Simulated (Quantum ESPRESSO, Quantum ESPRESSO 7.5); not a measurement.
# CaO (rock salt type): gap and tunnelling decay against the lattice constant

How does squeezing or stretching CaO (rock salt type) change its quality as a tunnel barrier?

Method: plane-wave DFT, PBE, GBRV ultrasoft pseudopotentials, in Quantum ESPRESSO 7.5.

### Step 1. The starting structure

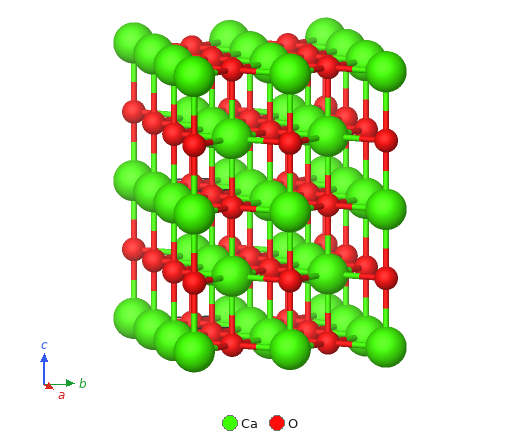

Start, viewed from the side, with the c axis up; calcium green, oxygen red. 3×2×2 cells are drawn. Some periodic images of atoms are drawn too.

Coordinates:

```cif
data_structure
_symmetry_space_group_name_H-M 'P 1'
_symmetry_Int_Tables_number 1
_cell_length_a 3.2173
_cell_length_b 3.2173
_cell_length_c 4.5500
_cell_angle_alpha 90.000
_cell_angle_beta 90.000
_cell_angle_gamma 90.000
_cell_volume 47.10
loop_
_atom_site_label
_atom_site_type_symbol
_atom_site_fract_x
_atom_site_fract_y
_atom_site_fract_z
_atom_site_occupancy
Ca1 Ca 0.00000 0.00000 0.00000 1
O2 O 0.50000 0.50000 0.00000 1
Ca3 Ca 0.50000 0.50000 0.50000 1
O4 O 0.00000 0.00000 0.50000 1
```

### Step 2. Ground state, a = 4.55 Å

pwcond needs a cell whose third axis lies along the current and stands perpendicular to the other two.

File a0.scf.in:

```
&control
  prefix = 'a0.scf'
  outdir = './out'
  pseudo_dir = './pseudo'
  calculation = 'scf'
  tprnfor = .true.
/
&system
  ibrav = 0
  nat = 4
  ntyp = 2
  ecutwfc = 40
  ecutrho = 200
  occupations = 'fixed'
  nbnd = 20
/
&electrons
  conv_thr = 1e-09
  mixing_beta = 0.6
  electron_maxstep = 120
/
ATOMIC_SPECIES
  Ca  40.0780  ca_pbe_v1.uspp.F.UPF
  O   15.9990  o_pbe_v1.2.uspp.F.UPF
CELL_PARAMETERS angstrom
  3.21733585439879 0.00000000000000 0.00000000000000
  0.00000000000000 3.21733585439879 0.00000000000000
  0.00000000000000 0.00000000000000 4.55000000000000
ATOMIC_POSITIONS crystal
  Ca  0.000000000000 0.000000000000 0.000000000000
  O   0.500000000000 0.500000000000 0.000000000000
  Ca  0.500000000000 0.500000000000 0.500000000000
  O   0.000000000000 0.000000000000 0.500000000000
K_POINTS automatic
  8 8 6 0 0 0
```

Command:

```console
$ OMP_NUM_THREADS=1 mpirun -n 4 pw.x -nk 4 -in a0.scf.in > a0.scf.out
```

Output:

```text
Program PWSCF v.7.5 starts
[citation notice left out]

     Parallel version (MPI & OpenMP), running on       4 processor cores
     Number of MPI processes:                 4
     Threads/MPI process:                     1

     MPI processes distributed on     1 nodes
[...]
Current dimensions of program PWSCF are:
     Max number of different atomic species (ntypx) = 10
     Max number of k-points (npk) =  40000
     Max angular momentum in pseudopotentials (lmaxx) =  4
     Found identity + ( -0.5000 -0.5000 -0.5000) symmetry
     This is a supercell, fractional translations are disabled
     Message from routine setup:
     using ibrav=0 with symmetry is DISCOURAGED, use correct ibrav instead

     K-points division:     npool     =       4
     Subspace diagonalization in iterative solution of the eigenvalue problem:
     a serial algorithm will be used

     G-vector sticks info
     --------------------
     sticks:   dense  smooth     PW     G-vecs:    dense   smooth      PW
     Sum         593     481    145                15271    10955    1923

     Using Slab Decomposition

     bravais-lattice index     =            0
     lattice parameter (alat)  =       6.0799  a.u.
     unit-cell volume          =     317.8343 (a.u.)^3
     number of atoms/cell      =            4
     number of atomic types    =            2
     number of electrons       =        32.00
     number of Kohn-Sham states=           20
     kinetic-energy cutoff     =      40.0000  Ry
     charge density cutoff     =     200.0000  Ry
     scf convergence threshold =      1.0E-09
     mixing beta               =       0.6000
     number of iterations used =            8  plain     mixing
     Exchange-correlation= SLA  PW   PBE  PBE
                           (   1   4   3   4   0   0   0)

     celldm(1)=   6.079884  celldm(2)=   0.000000  celldm(3)=   0.000000
     celldm(4)=   0.000000  celldm(5)=   0.000000  celldm(6)=   0.000000

     crystal axes: (cart. coord. in units of alat)
               a(1) = (   1.000000   0.000000   0.000000 )
               a(2) = (   0.000000   1.000000   0.000000 )
               a(3) = (   0.000000   0.000000   1.414214 )

     reciprocal axes: (cart. coord. in units 2 pi/alat)
               b(1) = (  1.000000  0.000000  0.000000 )
               b(2) = (  0.000000  1.000000  0.000000 )
               b(3) = (  0.000000  0.000000  0.707107 )

     PseudoPot. # 1 for Ca read from file:
     ./pseudo/ca_pbe_v1.uspp.F.UPF
     Pseudo is Ultrasoft + core correction, Zval = 10.0
     Generated by new atomic code, or converted to UPF format
     Using radial grid of  845 points,  6 beta functions with:
                l(1) =   0
                l(2) =   0
                l(3) =   1
                l(4) =   1
                l(5) =   2
                l(6) =   2
     Q(r) pseudized with  8 coefficients,  rinner =    1.500   1.500   1.500
                                                       1.500   1.500

     PseudoPot. # 2 for O  read from file:
     ./pseudo/o_pbe_v1.2.uspp.F.UPF
     Pseudo is Ultrasoft + core correction, Zval =  6.0
     Generated by new atomic code, or converted to UPF format
     Using radial grid of  737 points,  5 beta functions with:
                l(1) =   0
                l(2) =   0
                l(3) =   1
                l(4) =   1
                l(5) =   2
     Q(r) pseudized with  8 coefficients,  rinner =    0.900   0.900   0.900
                                                       0.900   0.900

     atomic species   valence    mass     pseudopotential
     Ca               10.00    40.07800     Ca( 1.00)
     O                 6.00    15.99900     O ( 1.00)

     16 Sym. Ops., with inversion, found

   Cartesian axes

     site n.     atom                  positions (alat units)
         1        Ca     tau(   1) = (   0.0000000   0.0000000   0.0000000  )
         2        O      tau(   2) = (   0.5000000   0.5000000   0.0000000  )
         3        Ca     tau(   3) = (   0.5000000   0.5000000   0.7071068  )
         4        O      tau(   4) = (   0.0000000   0.0000000   0.7071068  )

     number of k points=    60
                       cart. coord. in units 2pi/alat
        k(    1) = (   0.0000000   0.0000000   0.0000000), wk =   0.0052083
        k(    2) = (   0.0000000   0.0000000   0.1178511), wk =   0.0104167
        k(    3) = (   0.0000000   0.0000000   0.2357023), wk =   0.0104167
        k(    4) = (   0.0000000   0.0000000  -0.3535534), wk =   0.0052083
        k(    5) = (   0.0000000   0.1250000   0.0000000), wk =   0.0208333
        k(    6) = (   0.0000000   0.1250000   0.1178511), wk =   0.0416667
        k(    7) = (   0.0000000   0.1250000   0.2357023), wk =   0.0416667
        k(    8) = (   0.0000000   0.1250000  -0.3535534), wk =   0.0208333
        k(    9) = (   0.0000000   0.2500000   0.0000000), wk =   0.0208333
        k(   10) = (   0.0000000   0.2500000   0.1178511), wk =   0.0416667
[...]
k(   60) = (  -0.5000000  -0.5000000  -0.3535534), wk =   0.0052083

     Dense  grid:    15271 G-vectors     FFT dimensions: (  27,  27,  40)

     Smooth grid:    10955 G-vectors     FFT dimensions: (  25,  25,  36)

     Estimated max dynamical RAM per process >      30.16 MB

     Estimated total dynamical RAM >     109.47 MB

     Check: negative core charge=   -0.000003

     Initial potential from superposition of free atoms

     starting charge      31.9891, renormalised to      32.0000
     Starting wfcs are   28 randomized atomic wfcs

     total cpu time spent up to now is        0.6 secs

     per-process dynamical memory:    23.1 Mb

     Self-consistent Calculation

     iteration #  1     ecut=    40.00 Ry     beta= 0.60
     Davidson diagonalization with overlap
     ethr =  1.00E-02,  avg # of iterations =  2.0

     total cpu time spent up to now is        1.1 secs

     total energy              =    -214.55526750 Ry
     estimated scf accuracy    <       0.96255069 Ry

     iteration #  2     ecut=    40.00 Ry     beta= 0.60
[...]
total energy              =    -214.74501032 Ry
     estimated scf accuracy    <       1.16035635 Ry

     iteration #  3     ecut=    40.00 Ry     beta= 0.60
[...]
total energy              =    -214.97161744 Ry
     estimated scf accuracy    <       0.00750808 Ry

     iteration #  4     ecut=    40.00 Ry     beta= 0.60
[...]
total energy              =    -214.97453422 Ry
     estimated scf accuracy    <       0.00850859 Ry

     iteration #  5     ecut=    40.00 Ry     beta= 0.60
[...]
total energy              =    -214.97603330 Ry
     estimated scf accuracy    <       0.00004783 Ry

     iteration #  6     ecut=    40.00 Ry     beta= 0.60
[...]
total energy              =    -214.97608526 Ry
     estimated scf accuracy    <       0.00032109 Ry

     iteration #  7     ecut=    40.00 Ry     beta= 0.60
[...]
total energy              =    -214.97608589 Ry
     estimated scf accuracy    <       0.00005809 Ry

     iteration #  8     ecut=    40.00 Ry     beta= 0.60
[...]
total energy              =    -214.97609391 Ry
     estimated scf accuracy    <       0.00000250 Ry

     iteration #  9     ecut=    40.00 Ry     beta= 0.60
[...]
total energy              =    -214.97609353 Ry
     estimated scf accuracy    <       0.00000153 Ry

     iteration # 10     ecut=    40.00 Ry     beta= 0.60
[...]
End of self-consistent calculation

          k = 0.0000 0.0000 0.0000 (  1337 PWs)   bands (ev):

   -27.2468 -26.9740  -8.8778  -8.2324  -8.2324  -7.8442  -7.8441  -7.8441
    -6.0094  -5.8277   8.6337   9.4736   9.4736   9.7838   9.7838   9.7838
    13.3335  16.0200  16.3968  16.3969

          k = 0.0000 0.0000 0.1179 (  1357 PWs)   bands (ev):

   -27.2284 -26.9921  -8.9301  -8.2067  -8.2067  -8.1153  -7.8704  -7.8704
    -5.7085  -5.6381   8.3982   9.2582   9.4616   9.4616   9.7175   9.7175
    13.4801  16.0880  16.4053  16.7248

          k = 0.0000 0.0000 0.2357 (  1361 PWs)   bands (ev):

   -27.1782 -27.0417  -8.9800  -8.5629  -8.1362  -8.1362  -7.9420  -7.9420
    -5.2608  -5.2396   7.9621   8.3459   9.4480   9.4480   9.5823   9.5823
    13.9074  15.3677  17.0789  17.5826

          k = 0.0000 0.0000-0.3536 (  1362 PWs)   bands (ev):

   -27.1098 -27.1098  -8.8751  -8.8750  -8.0394  -8.0394  -8.0393  -8.0393
    -5.0555  -5.0554   7.8444   7.8445   9.4796   9.4796   9.4797   9.4797
    14.5706  14.5706  17.8057  17.8057

          k = 0.0000 0.1250 0.0000 (  1356 PWs)   bands (ev):

   -27.2263 -26.9736  -8.8311  -8.4760  -8.2020  -8.1769  -7.8745  -7.8419
    -5.6695  -5.5687   8.6354   9.0834   9.2873   9.3349   9.5379   9.7025
    13.8733  16.2897  16.4902  16.5364

          k = 0.0000 0.1250 0.1179 (  1355 PWs)   bands (ev):

   -27.2091 -26.9902  -8.9683  -8.4156  -8.3457  -8.1779  -7.8661  -7.8543
    -5.4417  -5.4039   8.3710   9.0559   9.0948   9.2717   9.4236   9.4780
    14.0082  16.3115  16.7761  16.9076

[...]
highest occupied, lowest unoccupied level (ev):     9.7838   13.3334

!    total energy              =    -214.97609388 Ry
     estimated scf accuracy    <          9.4E-10 Ry

     The total energy is the sum of the following terms:
     one-electron contribution =     -38.15184490 Ry
     hartree contribution      =      37.81624020 Ry
     xc contribution           =     -39.18412327 Ry
     ewald contribution        =    -175.45636591 Ry

     convergence has been achieved in  10 iterations

     Forces acting on atoms (cartesian axes, Ry/au):

     atom    1 type  1   force =     0.00000000    0.00000000    0.00000000
     atom    2 type  2   force =     0.00000000    0.00000000    0.00000000
     atom    3 type  1   force =     0.00000000    0.00000000    0.00000000
     atom    4 type  2   force =     0.00000000    0.00000000    0.00000000

     Total force =     0.000000     Total SCF correction =     0.000000

[...]
=------------------------------------------------------------------------------=
   JOB DONE.
=------------------------------------------------------------------------------=
```

Elapsed: 7.2 s, on 4 MPI ranks of Arm Neoverse V1, shared host; peak memory 0.26 GiB; 28 s of CPU time.

Read from the output:

| Item | Value |
| --- | --- |
| free energy | -2924.8988 eV |
| valence top, on the run's zero | 9.784 eV |
| conduction bottom, on the run's zero | 13.33 eV |
| gap by band count | 3.550 eV |

(Continued in part 2 of 4.)

[Logs are printed without paths, hosts, clocks, repeated set-up lines and the standing remarks that a program may print on its own settings, such as how far it seeks lower states.]

[Hosts, paths, dates, database ids (printed as entryN), source tags and the programs' standing remarks are cut or masked in the printed files.]

[Maps of the electrostatic potential energy from the unnamed code leave out the sawtooth potential of an applied field or a dipole correction, so their vacuum need not be flat; planar profiles and work functions include it.]
